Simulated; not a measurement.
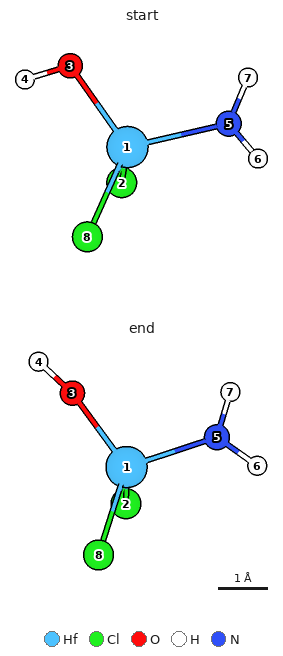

The structure of HfNH3OCl2 before (top) and after (bottom) a relaxation, at one scale.

Style: ball-and-stick. Shown from a free direction.

The run prepares the start of a later molecular dynamics calculation, from a guessed geometry.

Theory: RKS B3LYP-D4/def2-SVP. (no spin polarisation; force threshold 0.02 eV/Å; at most 40 steps)

> What changed between the two?

Over 7 geometry steps the energy falls by 118.3 kJ/mol. The largest force component goes from 2.1 to 0.018 eV/Å. The atom that moves furthest after the best rigid fit is H4 (0.71 Å). By element the largest moves are H 0.71 Å, O 0.30 Å, Cl 0.26 Å, N 0.25 Å, Hf 0.15 Å. Among the contacts that change: Hf1–N5 2.208 → 2.019 Å, Hf1–O3 2.070 → 1.910 Å, Hf1–Cl2 2.520 → 2.380 Å, O3–H4 1.010 → 0.959 Å. Among the angles between lasting bonds that change: Hf1–O3–H4 109.5° → 168.7°, H6–N5–H7 120.0° → 108.4°, Hf1–N5–H7 120.0° → 126.8°. Among other motions, groups turn about Hf1–N5 by about 35°.

Run time: the B3LYP-D4/def2-SVP relaxation behind this (8 atoms in its input) needed 19 s (wall time) on 4 threads of Arm Neoverse V1, with a peak memory of 0.27 GiB. The host was shared, and the program was a development build.
